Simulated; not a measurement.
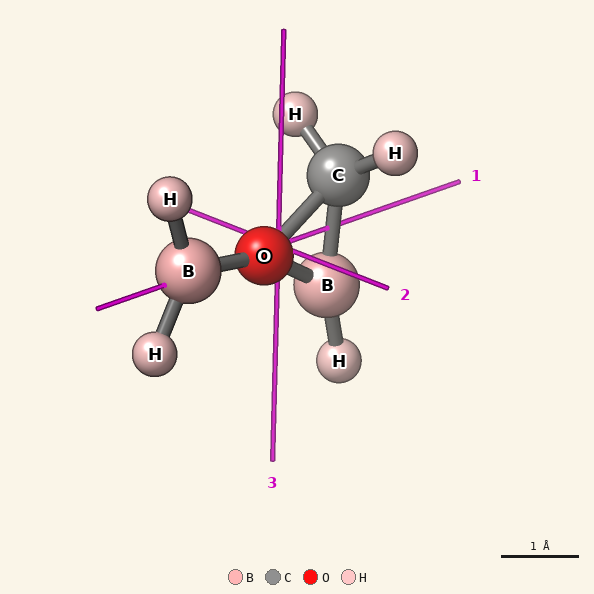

The three principal axes of inertia are drawn and numbered. Depth is shown by fading: the farther an atom, the more it takes the colour of the background. The species has charge +1 and is a spin singlet. The computed structure is the end point of a PBE0-D4/def2-TZVP optimisation. No frequency run is at hand to confirm it as a minimum. Masses are those of the most abundant isotopes; constants are for the rigid equilibrium geometry.

Q: Which line is the a axis (least moment of inertia), which b and which c?

A: a is line 1, b is line 3, c is line 2; the moments are 24.3, 71.7, 92.6 u Å².

Q: Classify the rotor and give the rotational constants (GHz).

A: An asymmetric top (Cs): A = 20.8, B = 7.05, C = 5.46 GHz. Ray's parameter κ is −0.79, nearer the prolate limit.

Timing: the PBE0-D4/def2-TZVP run behind this (9 atoms in its input) took 14 s on 2 threads of Intel Xeon 6975P-C. The host was shared, and the program was a development build.
